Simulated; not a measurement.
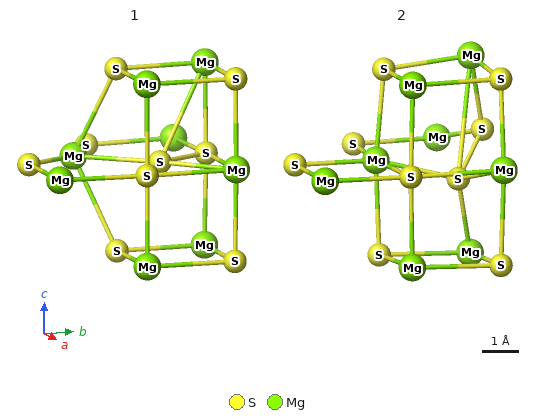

Two geometries of a defect cell of composition S$_{33}$Mg$_{32}$ (cell charge −1), drawn at one scale. One is the start of a relaxation, the other its converged end. The picture is a ball-and-stick view of the atoms within 4.2 Å of the atom that moves most (axes of the cell of the calculation (origin shifted)), seen slightly off an axis.

Level of theory: DFT, PBEsol, PAW, plane waves. Settings: plane-wave cutoff 420 eV; k-point mesh 1 × 1 × 1; mesh shifted by (0.25, 0.25, 0.25); collinear spin; atoms relaxed in a fixed cell; force threshold 0.03 eV/Å; at most 80 steps.

> Which of the two is the end point?

Structure 2 is the relaxed one. Over 14 geometry steps the energy falls by 8.487 eV per cell of the calculation. Largest force component: 8.2 eV/Å at the start, 0.025 eV/Å at the end. An S atom moves most: 1.24 Å along [−1 3 −2]. Largest moves by element: S 1.24 Å, Mg 1.20 Å. The cell stays as it was. Some distances before and after: S–S 1.942 → 3.036 Å, Mg–S 3.693 → 2.693 Å, Mg–S 2.589 → 3.498 Å, S–S 2.880 → 3.752 Å. New bonds form, among them: Mg–S (3.23 → 2.37 Å), Mg–S (3.69 → 2.69 Å). Bonds break, among them: Mg–S (2.61 → 3.46 Å), S–S (1.94 → 3.04 Å). Among the angles between lasting bonds that change: Mg–S–Mg 178.5° → 114.2°, S–Mg–S 150.2° → 95.0°, S–Mg–S 105.6° → 160.2°. Cost: 11 s on 1 × NVIDIA GB200 with 8 threads of Arm Neoverse-V2, peak memory 1.9 GiB.

Limits of the set-up: the cell is charged, on a uniform background, and energies carry no finite-size correction.
